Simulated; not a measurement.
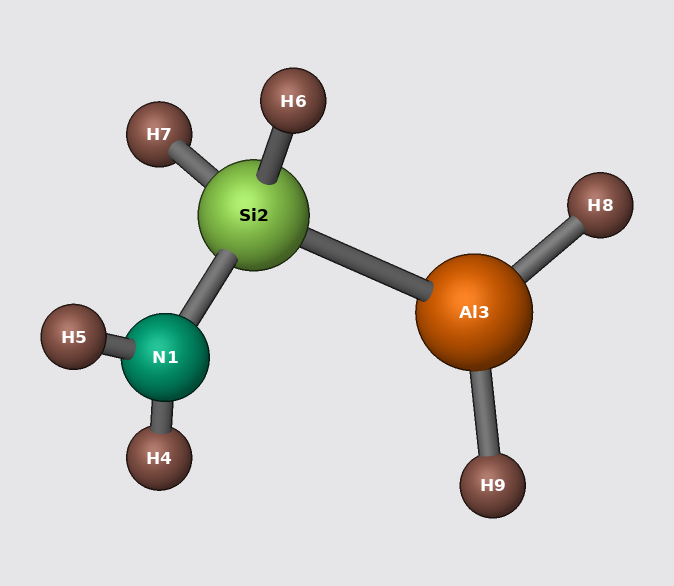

The questions are on Mulliken charges. The geometry was computed by an optimisation with PBE0-D4/def2-TZVP. No frequency run is at hand to confirm it as a minimum. Method: RKS PBE0-D4/def2-TZVP.

List the Mulliken charges.

| atom | value (e) |
| --- | --- |
| N1 | −0.63 |
| Si2 | 0.09 |
| Al3 | 0.34 |
| H4 | 0.24 |
| H5 | 0.24 |
| H6 | −0.03 |
| H7 | −0.05 |
| H8 | −0.10 |
| H9 | −0.10 |

Mulliken values depend strongly on the basis set and can even reverse the polarity of a bond.

Time and hardware: the PBE0-D4/def2-TZVP run behind this (9 atoms in its input) took 41 s (wall time) on 2 threads of Arm Neoverse V1. The host was shared, so the time is rough. The program was a development build.
